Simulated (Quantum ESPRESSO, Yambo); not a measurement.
# Quasiparticle gap of HfS2 (1T monolayer) in Yambo, part 2 of 2

Wanted: ground state, empty states, screening and self-energy for HfS2 (1T monolayer).

Quantum ESPRESSO 7.5 and Yambo 5.3.0; PBE and many-body steps on it, plane waves. Known limits of the many-body steps: not at the basis limit; no spin-orbit coupling.

So far. Step 3 (Bands along the symmetry lines): The gap is 1.346 eV, −0.019 eV from the run before at this level. Step 4 (Empty states on the mesh, 6×6×1 mesh, 98 bands): On this mesh the gap is 1.346 eV.

### Step 5. Conversion and set-up

This step: Yambo 5.3.0; conversion and set-up on PBE, plane waves, norm-conserving pseudopotentials.

The states are converted to the many-body program's format and the q mesh is built.

The run is started by

```
> (cd o/x.save; p2y > p2y.log; mv SAVE ../..); yambo > setup.log
```

The log of the run:

```text
 Yambo, version 5.3.0

 [02] CORE Variables Setup
 =========================

  [02.01] Unit cells
  ==================

  Cell kind             :  HCP
  Atoms in the cell     :  Hf  S
  number of Hf atoms    :  1
  number of S  atoms    :  2

  List of atomic masses
  Mass of Hf    :  178.4900
  Mass of S     :  32.06000

  List of atomic coordinates    : [cc]
  Hf1       :   0.00000   0.00000  15.11781  order 1
  S1       : -0.28224E-09   3.9864       17.845      order 2
  S2       :   3.45235   1.99321  12.39105  order 3

  Alat factors          :   6.90469   5.97964  30.23562 [a.u.]
  Direct lattice volume :   1248.35    [a.u.]
  Direct lattice vectors:  A[ 1 ]  A[ 2 ]  A[ 3 ]
   A[ 1 ]:  1.000000 -0.000000  0.000000  [iru]
   6.904692 -0.000000  0.000000  [cc]
   A[ 2 ]: -0.500000  1.000000  0.000000  [iru]
  -3.452346  5.979638  0.000000  [cc]
   A[ 3 ]:  0.000000  0.000000  1.000000  [iru]
    0.00000   0.00000  30.23562  [cc]

  Recip. lattice volume :  0.198702 [a.u.]
  Recip. lattice vectors:  B[ 1 ]  B[ 2 ]  B[ 3 ]
   B[ 1 ]:  1.000000  0.500000  0.000000  [iku]
   0.909988  0.525382 -0.000000  [cc]
   B[ 2 ]:  0.000000  1.000000  0.000000  [iku]
   0.000000  1.050763 -0.000000  [cc]
   B[ 3 ]:  0.000000  0.000000  1.000000  [iku]
  -0.000000 -0.000000  0.207807  [cc]

  [02.02] Symmetries
  ==================

  Inversion symmetry    : yes
  Spatial inversion     : yes
  Inversion index       :   7
  K-space Time-reversal : no
  Magnetic symmetries   : no
  Group table correct   : yes
  Symmetries units      :  [cc]

   [S  1]:   1.0000       0.0000       0.0000     -0.73529E-18   1.0000       0.0000       0.0000       0.0000       1.0000
   [S  2]:   1.0000       0.0000       0.0000     -0.31602E-10  -1.0000       0.0000       0.0000       0.0000      -1.0000
   [S  3]: -0.500000  0.866025  0.000000 -0.866025 -0.500000  0.000000  0.000000  0.000000  1.000000
[...]
[S 11]:  0.500000  0.866025  0.000000  0.866025 -0.500000  0.000000  0.000000  0.000000  1.000000
   [S 12]:  0.500000 -0.866025  0.000000 -0.866025 -0.500000  0.000000  0.000000  0.000000  1.000000

  [02.03] Reciprocal space
  ========================

  nG shells         :  2923
  nG charge         :   59669
  nG WFs            :   9453
  nC WFs            :   7500
  G-vecs. in first 80 shells:  [ Number ]
     1    3    5    7    9   11   17   29   41
    53   55   67   69   81   93   95  107  113
   125  137  139  151  163  175  177  189  195
[...]
787   799   801   825   837   849   861   885
  ...
  Shell energy in first 80 shells:  [ mHa ]
[...]
4232.02      4268.78      4367.40      4404.16      4641.67      4765.40      4784.08      4820.83      4858.19
    4922.37      4968.47      4990.06      5054.83      5162.79      5246.25      5305.20      5313.94      5317.45
[...]
K/Q-points units:
  rlu = crystal or reduced units; cc = cartesian coordinates; iku = interal k-units

  K [1]          [rlu]:  0.000000  0.000000  0.000000
         WF components:   7467
  K [2]          [rlu]:  0.000000  0.166667  0.000000
         WF components:   7451
  K [3]          [rlu]:  0.000000  0.333333  0.000000
         WF components:   7434
  K [4]          [rlu]:  0.000000 -0.500000  0.000000
         WF components:   7462
  K [5]          [rlu]:  0.166667  0.166667  0.000000
         WF components:   7440
  K [6]          [rlu]:  0.166667  0.333333  0.000000
         WF components:   7462
  K [7]          [rlu]:  0.333333  0.333333  0.000000
         WF components:   7500

  [02.05] Energies & Occupations
  ==============================

  [X] === General ===
  [X] Electronic Temperature                        :  0.000000  0.000000 [eV K]
  [X] Bosonic    Temperature                        :  0.000000  0.000000 [eV K]
  [X] Finite Temperature mode                       : no
  [X] El. density                                   :  0.12974E+24 [cm-3]
  [X] Fermi Level                                   : -1.511710 [eV]

  [X] === Gaps and Widths ===
  [X] Conduction Band Min                           :  1.346207 [eV]
  [X] Valence Band Max                              :  0.000000 [eV]
  [X] Filled Bands                                  :  12
  [X] Empty Bands                                   :   13   98
  [X] Direct Gap                                    :  2.102970 [eV]
  [X] Direct Gap localized at k                     :  1
  [X] Indirect Gap                                  :  1.346207 [eV]
  [X] Indirect Gap between kpts                     :   1   4
  [X] Last valence band width                       :  1.718068 [eV]
  [X] 1st conduction band width                     :  1.458940 [eV]

  E @ K [1]:  [eV]
  -61.99857 -30.62566 -30.52247 -30.52247 -12.74824 -11.36253  -3.96367  -2.58796
[...]
occ @ K [1]
[...]
E @ K [2]:  [eV]
[...]
occ @ K [2]
[...]
E @ K [3]:  [eV]
[...]
occ @ K [3]
[...]
E @ K [4]:  [eV]
[...]
occ @ K [4]
[...]
E @ K [5]:  [eV]
[...]
occ @ K [5]
[...]
E @ K [6]:  [eV]
[...]
occ @ K [6]
[...]
E @ K [7]:  [eV]
[...]
occ @ K [7]
[...]
2.000000  2.000000  2.000000  2.000000  0.000000  0.000000  0.000000  0.000000
   0.000000  0.000000  0.000000  0.000000  0.000000  0.000000  0.000000  0.000000

 [03] Transferred momenta grid and indexing
 ==========================================

 IBZ Q-points                                      :   7
 BZ  Q-points                                      :   36

 K/Q-points units:
 rlu = crystal or reduced units; cc = cartesian coordinates; iku = interal k-units

 Q [1]          [rlu]:  0.000000  0.000000  0.000000
 Q [2]          [rlu]: -0.14151E-18  0.16667       0.0000
 Q [3]          [rlu]: -0.28301E-18  0.33333       0.0000
 Q [4]          [rlu]:  0.42452E-18 -0.50000       0.0000
 Q [5]          [rlu]:  0.166667  0.166667  0.000000
 Q [6]          [rlu]:  0.166667  0.333333  0.000000
 Q [7]          [rlu]:  0.333333  0.333333  0.000000

  [03.01] X indexes
  =================

   [03.01.01] Sigma indexes
   ========================

 [06] Game Over & Game summary
```

### Step 6. Screening and self-energy, 6×6×1 mesh, 98 bands, screening to 108.8 eV

Now the one-shot GW correction: screening in the RPA, then the self-energy of the levels asked for.

This step: G0W0 on PBE, plane waves, norm-conserving pseudopotentials.

File gw1.in:

```
HF_and_locXC
gw0
dyson
ppa
em1d
rim_cut
rim_w
RandQpts= 3000000
RandGvec= 100 RL
CUTGeo= "slab z"
RandGvecW= 9 RL
EXXRLvcs= 50 Ry
VXCRLvcs= 200 Ry
Chimod= "HARTREE"
% BndsRnXp
 1 | 98 |
%
NGsBlkXp= 8 Ry
% LongDrXp
 1 | 1 | 0 |
%
% GbndRnge
 1 | 98 |
%
DysSolver= "n"
ExtendOut
PPAPntXp= 27.21138 eV
% QPkrange
 1 | 1 | 11 | 14 |
 4 | 4 | 11 | 14 |
%
```

The run is started by

```
> OMP_NUM_THREADS=2 mpirun -n 4 yambo -F gw1.in -J gw1 -C gw1 > gw1.log
```

The log of the run:

```text
 Yambo, version 5.3.0

 [02] CORE Variables Setup
 =========================

  [... cell, symmetries and grids as in the set-up ...]

  [02.05] Energies & Occupations
  ==============================

  [X] === General ===
  [X] Electronic Temperature                        :  0.000000  0.000000 [eV K]
  [X] Bosonic    Temperature                        :  0.000000  0.000000 [eV K]
  [X] Finite Temperature mode                       : no
  [X] El. density                                   :  0.12974E+24 [cm-3]
  [X] Fermi Level                                   : -1.511710 [eV]

  [X] === Gaps and Widths ===
  [X] Conduction Band Min                           :  1.346207 [eV]
  [X] Valence Band Max                              :  0.000000 [eV]
  [X] Filled Bands                                  :  12
  [X] Empty Bands                                   :   13   98
  [X] Direct Gap                                    :  2.102970 [eV]
  [X] Direct Gap localized at k                     :  1
  [X] Indirect Gap                                  :  1.346207 [eV]
  [X] Indirect Gap between kpts                     :   1   4
  [X] Last valence band width                       :  1.718068 [eV]
  [X] 1st conduction band width                     :  1.458940 [eV]

 [03] Transferred momenta grid and indexing
 ==========================================

 IBZ Q-points                                      :   7
 BZ  Q-points                                      :   36

 K/Q-points units:
 rlu = crystal or reduced units; cc = cartesian coordinates; iku = interal k-units

 Q [1]          [rlu]:  0.000000  0.000000  0.000000
 Q [2]          [rlu]: -0.14151E-18  0.16667       0.0000
 Q [3]          [rlu]: -0.28301E-18  0.33333       0.0000
 Q [4]          [rlu]:  0.42452E-18 -0.50000       0.0000
 Q [5]          [rlu]:  0.166667  0.166667  0.000000
 Q [6]          [rlu]:  0.166667  0.333333  0.000000
 Q [7]          [rlu]:  0.333333  0.333333  0.000000

 [04] Coloumb potential Random Integration (RIM)
 ===============================================

 Performing RIM of v_slab

  [04.01] RIM initialization
  ==========================

  * Diagonal components only detected *

  8 x (sBL volume)        :  0.044156 [a.u.]
  sBZ random points       :  3000000
  Points outside the sBZ  :  24000829
  RL volume               :  0.198702 [a.u.]
  Integrated volume       :  0.198695 [a.u.]

  [04.02] RIM integrals
  =====================

  Gamma point sphere radius             :  0.041121 [a.u.]
  Points outside the sphere             :  2398884
  [Int_sBZ(q=0) 1/q^2]*(Vol_sBZ)^(-1/3) =:  7.558993
                                 should be <:  7.795600

  Summary of Coulomb integrals for non-metallic bands |Q|[au] RIM/Bare

  Q [1] 0.100000E-4 0.969649 * Q [2] 0.175127 1.032482
  Q [5] 0.303329 1.033839 * Q [3] 0.350254 1.028961
  Q [6] 0.463343 1.019135 * Q [4] 0.525382 1.015247
  Q [7] 0.606659 1.011640
  Non-periodic chartesian directions : none
  Optical renormalization            :  30.23562 [au]
  Polarizability dimension           : length

 [05] Coloumb potential CutOffslab
 =================================

 Cut directionsZ
 Slab Cutoff:Z
 Symmetry test passed : yes

 [06] Dipoles
 ============

  [06.01] Setup: observables and procedures
  =========================================

  [WARNING] [x,Vnl] slows the Dipoles computation. To neglect it rename the ns.kb_pp file

 [07] Dynamic Dielectric Matrix (PPA)
 ====================================

 [WR./gw1//ndb.pp]---------------------------------------------------------------
  Brillouin Zone Q/K grids (IBZ/BZ)                :    7   36    7   36
  RL vectors                                       :   9475 [WF]
  Coulomb cutoff potential                         : slab z
  Electronic Temperature                           :  0.000000 [K]
  Bosonic    Temperature                           :  0.000000 [K]
  PPA    diel. fun.  energies                      : Perdew, Burke & Ernzerhof(X)+Perdew, Burke & Ernzerhof(C)
  wavefunctions                                    : Perdew, Burke & Ernzerhof(X)+Perdew, Burke & Ernzerhof(C)
  Global Gauge                                     : length
  X matrix size                                    :   501
  X band range                                     :    1   98
  X e/h energy range                               : -1.000000 -1.000000 [eV]
  X Time ordering                                  : R
  X Hxc Kernel                                     : HARTREE
  X Drude frequency                                :  0.000000  0.000000
  X poles                                          :  100.0000 [o/o]
  RL vectors in the sum                            :   9475
  [r,Vnl] included                                 : yes
  Field direction                                  :  0.707107E-5  0.707107E-5   0.00000
  BZ energy Double Grid                            : no
  BZ energy DbGd points                            : 0
  BZ Q point size factor                           : -1.000000
  X Optical Averaged directions                    : none

 [08] Local Exchange-Correlation + Non-Local Fock
 ================================================

 [VXC] Plane waves :   59669
 [EXS] Plane waves :   7491

 QP @ state[ 1 ] K range:  1  1
 QP @ state[ 1 ] b range:  11  14
 QP @ state[ 2 ] K range:   4   4
 QP @ state[ 2 ] b range:  11  14

 [xc] Functional : Perdew, Burke & Ernzerhof(X)+Perdew, Burke & Ernzerhof(C)
 [xc] LIBXC used to calculate xc functional
  PP Number of Atomic Species                      :  2
  NLCC RL compoments                               :   59669
  PP Number of Atomic Species                      :  2
  NLCC RL compoments                               :   59669

 [xc] E_xc :  -10.51335 [Ha]
      E_xc :  -21.02670 [Ry]

  Local XC kind (lXC) : Perdew, Burke & Ernzerhof(X)+Perdew, Burke & Ernzerhof(C)
  Non-Local XC kind (nlXC) : Hartree-Fock

  Corrections @ K [1] :  [eV]
 <11|nlXC|11> = -16.01754  0.18025E-17 <11|lXC|11> = -13.58852 -0.94408E-16
 <12|nlXC|12> = -16.01755  0.21348E-17 <12|lXC|12> = -13.58853 -0.94408E-16
 <13|nlXC|13> = -7.916891  0.50666E-17 <13|lXC|13> = -13.30464  0.18882E-15
 <14|nlXC|14> = -7.916885  0.22069E-17 <14|lXC|14> = -13.30464  0.18882E-15

  Corrections @ K [4] :  [eV]
 <11|nlXC|11> = -15.80817  0.11599E-16 <11|lXC|11> = -12.60520 -0.52751E-30
 <12|nlXC|12> = -16.18649 -0.25545E-17 <12|lXC|12> = -13.17701  0.14161E-15
 <13|nlXC|13> = -7.892176  0.24771E-18 <13|lXC|13> = -12.36420 -0.94408E-16
 <14|nlXC|14> = -7.924338 -0.38667E-18 <14|lXC|14> = -14.58429  0.47204E-16

 [09] Dyson equation: Newton solver
 ==================================

  [09.01] RIM-W interpolation
  ===========================

  [WARNING] RIM-W works only for 2D semiconductors with slab cutoff
  Found compatible q grid: 2D
  q_min[ 1 ]:  0.16667      0.38424E-11   0.0000     [rlu]
   0.166667  0.083333  0.000000 [iku]
  q_min[ 2 ]:  0.60819E-11  0.16667       0.0000     [rlu]
   0.60819E-11  0.16667       0.0000     [iku]
  G-vectors :   9
  G-vectors loaded:   63
  Number of interpolated frequencies:  2

  Evaluating coefficients q = 0
  Evaluating coefficients q = 0

  [09.02] RIM-W integrals
  =======================

  8 x (sBL volume)        :  0.044156 [a.u.]
  sBZ random points       :  3000000
  Points outside the sBZ  :  24000829
  RL volume               :  0.198702 [a.u.]
  Integrated volume       :  0.198695 [a.u.]

  [09.03] RIM integrals
  =====================

  Comparison between head Wc = W - v averages: < Wc > [au] RIM-W/RIM

   < -Wc [Q = 1] > 0.315534E-1 0.364994E-4 * < -Wc [Q = 2] > 0.004662 0.004476
   < -Wc [Q = 3] > 0.839646E-3 0.822868E-3 * < -Wc [Q = 4] > 0.288122E-3 0.285170E-3
   < -Wc [Q = 5] > 0.001222 0.001192 * < -Wc [Q = 6] > 0.404535E-3 0.399847E-3
   < -Wc [Q = 7] > 0.195223E-3 0.193889E-3

  Comparison between head Wc = W - v averages: < Wc > [au] RIM-W/RIM

   < -Wc [G = 1,G`=0] > 0.315534E-1 0.364994E-4 * < -Wc [G = 2,G`=0] >-0.002124 0.000000
   < -Wc [G = 3,G`=0] >-0.002123 0.000000 * < -Wc [G = 4,G`=0] > 0.511492E-4  0.00000
   < -Wc [G = 5,G`=0] > 0.511290E-4  0.00000 * < -Wc [G = 6,G`=0] > 0.113459E-3  0.00000
   < -Wc [G = 7,G`=0] > 0.113495E-3  0.00000 * < -Wc [G = 8,G`=0] >-0.329737E-4  0.00000
   < -Wc [G = 9,G`=0] >-0.329800E-4  0.00000

 [10] G0W0 (W PPA)
 =================

 [  GW  ] Bands range     :    1   98
 [GW/PPA] G damping       :  0.100000 [eV]

 QP @ state[ 1 ] K range:  1  1
 QP @ state[ 1 ] b range:  11  14
 QP @ state[ 2 ] K range:   4   4
 QP @ state[ 2 ] b range:  11  14

  Sc/G bands                                       :    1   98
  Sc/G damping                                     :  0.100000 ev
  Sc bands terminator                              : no
  Sx RL components                                 :   7491

  QP @ state[ 1 ] K range                          :  1  1
  QP @ state[ 1 ] b range                          :  11  14
  QP @ state[ 2 ] K range                          :   4   4
  QP @ state[ 2 ] b range                          :  11  14
  GF energies kind                                 : Perdew, Burke & Ernzerhof(X)+Perdew, Burke & Ernzerhof(C)
  GF WF`s kind                                     : Perdew, Burke & Ernzerhof(X)+Perdew, Burke & Ernzerhof(C)
  Xs energies kind                                 : Perdew, Burke & Ernzerhof(X)+Perdew, Burke & Ernzerhof(C)
  Xs WF`s kind                                     : Perdew, Burke & Ernzerhof(X)+Perdew, Burke & Ernzerhof(C)

 [14] Game Over & Game summary
```

This step gave:

```yaml
g0w0_gap_on_the_points_computed: 2.996 eV
starting_gap_on_the_mesh: 1.346 eV
k_of_the_valence_top: 0, 0, 0
k_of_the_conduction_bottom: 0, -0.5, 0
least_direct_g0w0_gap_on_the_computed_points: 4.009 eV
z_at_the_valence_top: 0.7593
z_at_the_conduction_bottom: 0.7746
```

The gap on the mesh goes from 1.35 eV to 3.00 eV, a correction of +1.65 eV.

Limits: finite bands, cutoff and mesh; no spin-orbit coupling. v1 is the top filled band, c1 the lowest empty one. The levels before and after the correction (eV, zero at the valence-band top of each column):

|  | conduction bottom | valence top |
| --- | --- | --- |
| Kohn-Sham | 1.35 | 0.00 |
| G0W0 | 3.00 | 0.00 |

|  | level | energy (eV) |
| --- | --- | --- |
| Kohn-Sham | Γ v2-v1 | 0.000 |
| Kohn-Sham | Γ c1-c2 | 2.103 |
| Kohn-Sham | (0 -0.5 0) v2 | -1.228 |
| Kohn-Sham | (0 -0.5 0) v1 | -1.046 |
| Kohn-Sham | (0 -0.5 0) c1 | 1.346 |
| Kohn-Sham | (0 -0.5 0) c2 | 4.109 |
| G0W0 | Γ v2-v1 | 0.000 |
| G0W0 | Γ c1-c2 | 4.009 |
| G0W0 | (0 -0.5 0) v2 | -1.419 |
| G0W0 | (0 -0.5 0) v1 | -1.165 |
| G0W0 | (0 -0.5 0) c1 | 2.996 |
| G0W0 | (0 -0.5 0) c2 | 6.287 |

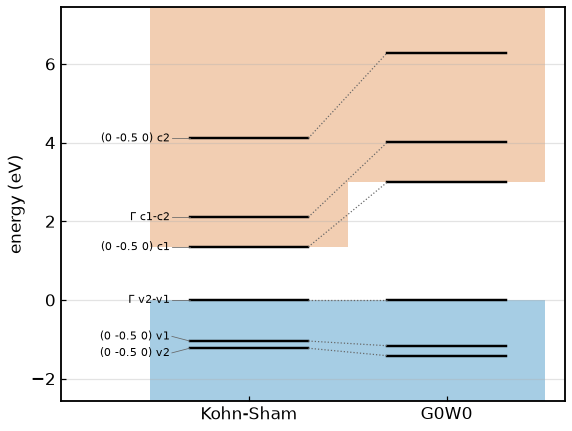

Levels before and after the correction. Shaded: valence and conduction bands.

### Step 7. Where the time went

Times are wall times on the hardware named with each run, good to a factor of about two.

| step | time | memory (GiB) |
| --- | --- | --- |
| ground state | 7.8 s | 0.66 |
| bands along the symmetry lines | 4.9 s | 0.54 |
| empty states on the mesh | 9.5 s | 0.64 |

### Step 8. Outcome

| Item | Value |
| --- | --- |
| PBE gap | 1.35 eV, indirect |
| G0W0 gap on the mesh | 3.00 eV |
| GW settings | 6×6×1 mesh, 98 bands, screening to 108.8 eV, Godby-Needs plasmon pole |
| known limits | not at the basis limit; no spin-orbit coupling |

In words: G0W0 moves the gap on the mesh from 1.35 eV to 3.00 eV (+1.65 eV), with Z of 0.76 and 0.77 at the edges. Only 2 of the mesh's irreducible points were corrected, so a valley elsewhere could overtake. The dearest step here is «screening and self-energy». Bands and cutoff are finite, so the gap is not at the basis limit. The miss can reach some tenths of an eV and take either sign; the mesh is an error of its own. In the G0W0 run levels were corrected at 2 k points alone, so a gap called «on the mesh» is the least over those, and an edge elsewhere would be missed. The many-body steps are scalar-relativistic: spin-orbit coupling is not in them.

[Paths, hosts, dates, memory and timing lines, banners, echoed tables and standing remarks are left out of the program output.]

[Logs are printed without paths, hosts, clocks, repeated set-up lines and the standing remarks that a program may print on its own settings, such as how far it seeks lower states.]

[Runs of the session that timed out or met a known fault of the program may be left out.]

[Hosts, paths, dates, database ids (printed as entryN), source tags and the programs' standing remarks are cut or masked in the printed files.]
